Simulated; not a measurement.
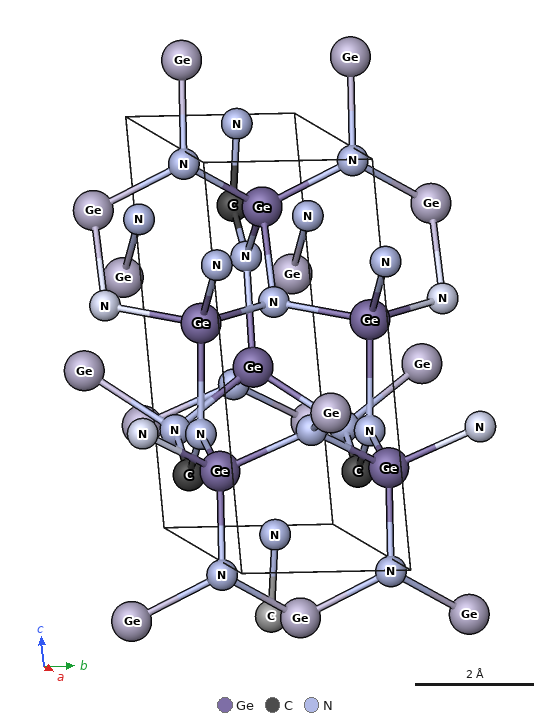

This ball-and-stick model is shown slightly off an axis. The outline marks the conventional unit cell. Atoms outside the box are added where they are bonded to one inside, in fainter colours.

Ge2CN4, space group Pm (No. 6), a = 7.161 Å, b = 2.936 Å, c = 7.556 Å, α = 90.00°, β = 117.85°, γ = 90.00°. It goes back to a structure type filled with these elements by a generator (whether the compound takes this form wasn't checked). Earlier steps of the study, as a rule a relaxation of our own, may have changed the cell and positions, so they can lie some per cent off the listed ones. The program was used for an electronic-structure calculation on it.

This one geometry was computed with an electronic-structure code (DFT, plane waves, PAW) at five levels of theory: PBE with spin-orbit coupling, r2SCAN, PBE, HSE06 and PBE0. It was relaxed beforehand with r2SCAN.

Which level gives the highest pressure at this volume, and what does that say about its equilibrium volume?

Answer. Highest: PBE with spin-orbit coupling (6.5 GPa) and PBE (6.5 GPa), which points to the largest equilibrium volume. Lowest, with the smallest volume: HSE06 (-2.5 GPa) and PBE0 (-2.7 GPa). Levels within 0.5 GPa of each other can't be told apart.

How does the band gap change with the level of theory?

Answer. PBE: a gap of 1.49 eV, indirect; PBE with spin-orbit coupling: a gap of 1.49 eV, indirect; r2SCAN: a gap of 1.75 eV, indirect; HSE06: a gap of 2.60 eV, indirect; PBE0: a gap of 3.33 eV, indirect.

Collect the results in a table.

Answer.
| level | cutoff (eV) | k-mesh of the run's cell | gap (eV) | pressure (GPa) |
| --- | --- | --- | --- | --- |
| PBE with spin-orbit coupling | 420 | 4×8×4 | 1.49 | 6.5 |
| r2SCAN | 500 | 4×8×4 | 1.75 | 0.0 |
| PBE | 420 | 4×8×4 | 1.49 | 6.5 |
| HSE06 | 420 | 2×6×2 | 2.60 | -2.5 |
| PBE0 | 420 | 2×6×2 | 3.33 | -2.7 |

Gaps are taken on the k-mesh, the band path or extra points of each run.

Timing: 5 timed runs behind this (inputs of 14 atoms) needed 18 to 88 s of wall time each (median 35 s), on one NVIDIA H100 GPU, with 2 threads of AMD EPYC 7R13 (Zen 3). Among them: PBE band structure, 18 s; r2SCAN single point, 19 s; HSE06 single point, 74 s; PBE0 single point, 88 s. The times give a sense of scale, and aren't a controlled comparison. The hosts were shared, and the program was a development build.
